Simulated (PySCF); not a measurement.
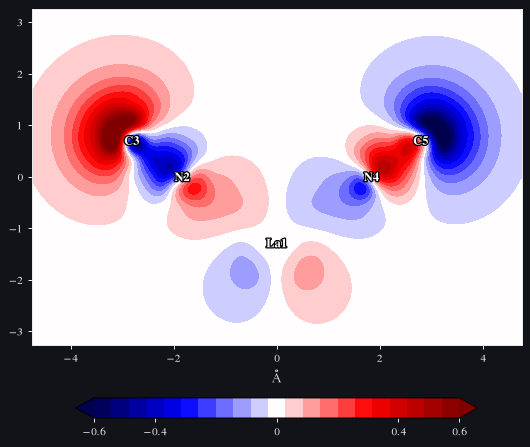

*C2LaN2 (charge +1). The HOMO−1 on the molecular plane (values in Å⁻³ᐟ²; the overall sign is arbitrary).*

Core potentials replace the inner electrons of La.

All numbers below come from RKS PBE0, La def2-SVP with ECP46, N def2-SVP, C def2-SVP; non-relativistic Hamiltonian with scalar-relativistic core potentials where named; density fitting in PySCF 2.14.0.

```xyz
5

La    0.0000    0.0000   -0.6531
N     1.8375    0.0000    0.6327
C     2.8042    0.0000    1.3372
N    -1.8375    0.0000    0.6327
C    -2.8042    0.0000    1.3372
```

Describe this orbital and give its energy.

Answer. Its weight (Hirshfeld) is mainly on C3 (about 40 %), C5 (about 40 %), N4 (about 5 %) and N2 (about 5 %); it is symmetric in the molecular plane (an in-plane orbital: σ, lone-pair or in-plane π type). Its energy is −12.50 eV.

Time and hardware: the PySCF run behind this (5 atoms in its input) took 9.1 s (wall time) on 2 threads of Arm Neoverse V1. The host was shared, so the time is rough.
